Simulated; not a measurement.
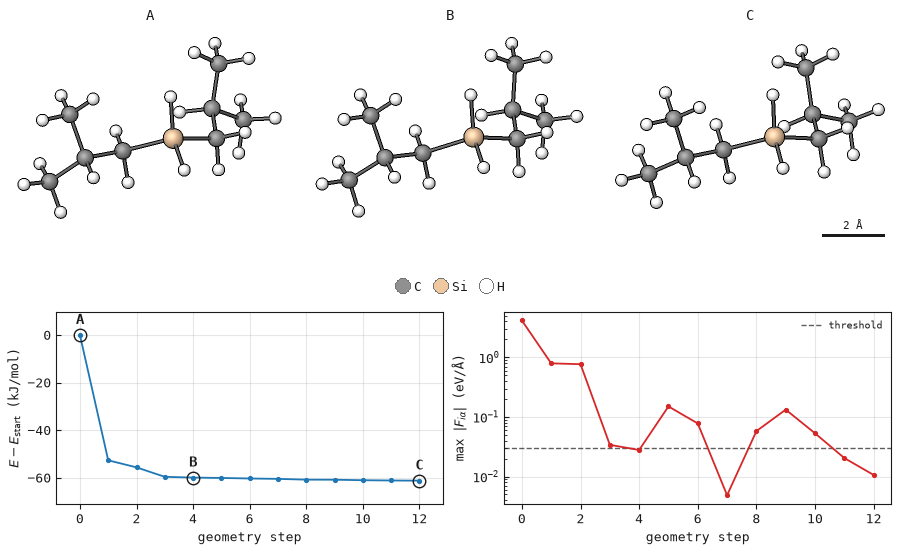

Frames of a relaxation of C$_{8}$H$_{20}$Si (coarse preliminary run), marked on the history of the run. A ball-and-stick model, seen at a tilt.

The start comes from a force field.

These are results of RKS PBE-D4/def2-SVP, not measurements.

Input
```yaml
crystal:
  periodic: [false, false, false]
  atoms:
    - {symbol: C, position_ang: [0.042800, 1.786900, -2.723600]}
    - {symbol: C, position_ang: [-1.260600, 1.248300, -2.069100]}
    - {symbol: C, position_ang: [-2.116500, 0.498500, -3.128500]}
    - {symbol: C, position_ang: [-0.836900, 0.318500, -0.901300]}
    - {symbol: Si, position_ang: [-0.286300, 1.097500, 0.673100]}
    - {symbol: C, position_ang: [-0.044600, -0.166700, 2.041900]}
    - {symbol: C, position_ang: [0.964500, -1.335600, 1.763900]}
    - {symbol: C, position_ang: [0.788200, -2.426800, 2.796800]}
    - {symbol: C, position_ang: [2.402600, -0.859500, 1.811900]}
    - {symbol: H, position_ang: [0.654000, 1.039000, -3.082100]}
    - {symbol: H, position_ang: [-0.290200, 2.465000, -3.565400]}
    - {symbol: H, position_ang: [0.588100, 2.460600, -2.024700]}
    - {symbol: H, position_ang: [-1.917300, 2.111800, -1.715700]}
    - {symbol: H, position_ang: [-3.038100, 0.127700, -2.659100]}
    - {symbol: H, position_ang: [-1.528400, -0.368500, -3.519700]}
    - {symbol: H, position_ang: [-2.348800, 1.190700, -3.927400]}
    - {symbol: H, position_ang: [-1.799300, -0.226900, -0.620300]}
    - {symbol: H, position_ang: [-0.185000, -0.415900, -1.214500]}
    - {symbol: H, position_ang: [0.998100, 1.796300, 0.440600]}
    - {symbol: H, position_ang: [-1.320700, 2.130300, 1.166000]}
    - {symbol: H, position_ang: [0.230900, 0.344900, 2.945400]}
    - {symbol: H, position_ang: [-1.015300, -0.638400, 2.226300]}
    - {symbol: H, position_ang: [0.743900, -1.743100, 0.735900]}
    - {symbol: H, position_ang: [-0.277400, -2.817100, 2.772700]}
    - {symbol: H, position_ang: [1.464000, -3.301500, 2.617500]}
    - {symbol: H, position_ang: [0.938900, -2.040700, 3.817800]}
    - {symbol: H, position_ang: [2.662400, -0.440300, 2.763300]}
    - {symbol: H, position_ang: [2.619600, -0.131100, 1.000100]}
    - {symbol: H, position_ang: [3.087500, -1.731800, 1.598700]}
basis:
  gaussian: {orbitals: def2-SVP}
hamiltonian: {xc: pbe, dispersion: d4}
relax: {f_tol: 0.03, max_steps: 200}
```

Run as
```bash
dft run in.yaml --threads 4 --pin off --events-out ev --progress --plain --max-ram 41984MiB --backend cuda --devices 0, --max-vram 37GiB
```

Question: Describe the path.

Answer: The largest move after the best rigid fit is that of H28, 0.66 Å. Largest moves by element: H 0.66 Å, C 0.47 Å, Si 0.08 Å. Near-neighbour distances that change, for instance: C1–H10 1.030 → 1.112 Å, C4–Si5 1.841 → 1.902 Å, C6–H21 1.074 → 1.114 Å, Si5–H20 1.543 → 1.511 Å. Bond angles that change, for instance: C2–C4–H17 104.0° → 109.6°, C2–C1–H11 105.9° → 111.2°, C1–C2–C4 107.2° → 111.9°. Over 12 geometry steps the energy falls by 61.2 kJ/mol. The largest force component goes from 4.2 to 0.011 eV/Å. The forces were under the threshold at step 4 (counted from 0), but the run went on from there. The run took about 17 s of wall time on a shared GPU. From step 0 to 4: H28 moves most (0.14 Å), energy −59.9 kJ/mol. From step 4 to 12: H28 moves most (0.56 Å), energy −1.30 kJ/mol.

```csv
step,"E − E(0), kJ/mol","largest force component, eV/Å"
0,0.00,4.1587
1,-52.64,0.7934
2,-55.61,0.7681
3,-59.59,0.0341
4,-59.90,0.0279
5,-60.06,0.1501
6,-60.28,0.0778
7,-60.45,0.0049
8,-60.77,0.0578
9,-60.80,0.1327
10,-61.01,0.0532
11,-61.13,0.0204
12,-61.20,0.0106
```

Hardware used: one NVIDIA H100 GPU, with 4 threads (processor not recorded). The GPU was shared, and the program was a development build.
